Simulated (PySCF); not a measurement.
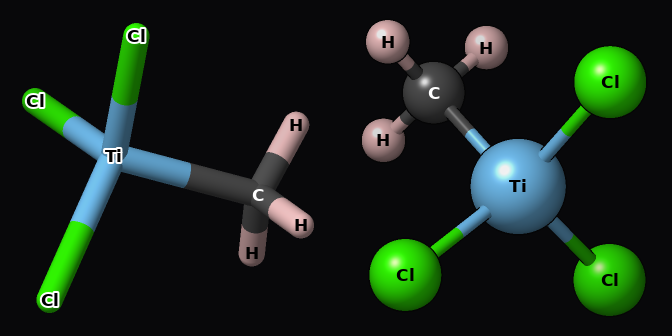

The picture comes from a calculation with PySCF.

The same structure drawn twice, from different directions.

The species is neutral and a spin singlet.

Description:

It has 8 atoms: 1 carbon, 3 hydrogen, 3 chlorine and 1 titanium (CH3Cl3Ti). Its SMILES string is `[CH3][Ti]([Cl])([Cl])[Cl]`. Coordination: 1 C tetrahedral; 1 Ti tetrahedral.

Timing: the PBE0-D3(BJ)/def2-TZVP geometry optimisation behind this took 3.7 min (wall time) on one thread of Intel Xeon Platinum 8175M. Shared host.
